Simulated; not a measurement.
# Single-point calculation of BNH$_{3}$ (charge +1)

- system: BNH$_{3}$, charge +1
- method: HF/3-21G, UHF

The geometry was optimised with HF/3-21G.

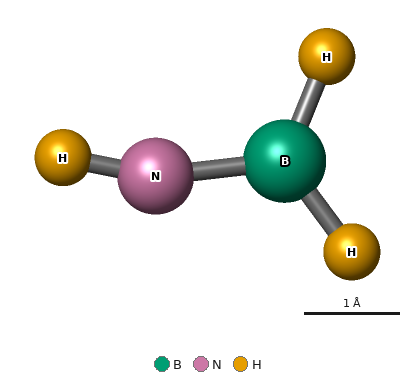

Fig. 1: The structure (ball-and-stick view, seen on its broad side). Bond lengths as drawn: B–H 1.19 Å, B–N 1.37 Å and H–N 0.99 Å.

The input:
```yaml
crystal:
  periodic: [false, false, false]
  atoms:
    - {symbol: B, position_ang: [-0.324817, -0.389533, -0.088994]}
    - {symbol: "N", position_ang: [0.540533, 0.674110, -0.030146]}
    - {symbol: H, position_ang: [-0.419606, -1.110464, 0.857599]}
    - {symbol: H, position_ang: [-0.962432, -0.575141, -1.075569]}
    - {symbol: H, position_ang: [1.216222, 1.327328, 0.295610]}
basis:
  gaussian:
    orbitals: 3-21G.json
hamiltonian:
  xc: hf
magnetization:
  spin_polarized: true
  initial_magnetization: 0
total_charge: 1
```

Run on 1 thread of Arm Neoverse N1, 112 GiB of memory available, shared host.

Run as:
```bash
dft run input.yaml --threads 1 --pin off --max-ram 3480MiB --events-out events.jsonl --progress --plain --runs-dir runs
```

Output:
```
Functional definition: HF
  name "HF"
  exchange = exact_x
  correlation = 0
313 factors; integrals over basis functions are off by at most 7.0e-4 eV
mean field evaluation 1: about -2170.3518 eV, gradient 3.3e1 eV
mean field evaluation 2: about -2170.3501 eV, gradient 3.3e1 eV
mean field evaluation 4: about -2176.6385 eV, gradient 4.3e0 eV
mean field evaluation 8: about -2177.0554 eV, gradient 6.0e-2 eV
mean field evaluation 16: about -2177.5655 eV, gradient 2.4e-5 eV
mean field evaluation 32: about -2177.2638 eV, gradient 3.6e-1 eV
mean field evaluation 64: about -2177.2517 eV, gradient 8.5e-1 eV
mean field evaluation 96: about -2171.7622 eV, gradient 3.3e1 eV
mean field -2177.56546766 eV, -80.0240549296 hartree, gradient 1.3e-5 eV, S^2 0.810031; 3 other end points of the search recorded, 0 dependent functions left out
reference -2177.56546766 eV, -80.0240549296 hartree; 7, 7 occupied and 17, 17 virtual orbitals, 313 factors
Total energy: -2177.56546766 eV, -80.0240549296 hartree
```

Results in brief:

| quantity | value |
| --- | --- |
| outcome | converged |
| total energy | −80.024055 hartree |
| basis functions | 24 |
| ⟨S²⟩ | 0.810 |
| SCF solution under orbital rotations | stable |
| peak memory | 0.082 GiB |

Notes:

⟨S²⟩ is 0.81 against 0.00 for a pure state: the solution is spin-contaminated.

Time and hardware: the run behind this (5 atoms in its input) needed 0.32 s (wall time) on one thread of Arm Neoverse N1. The machine was shared with other jobs. The program was a development build.
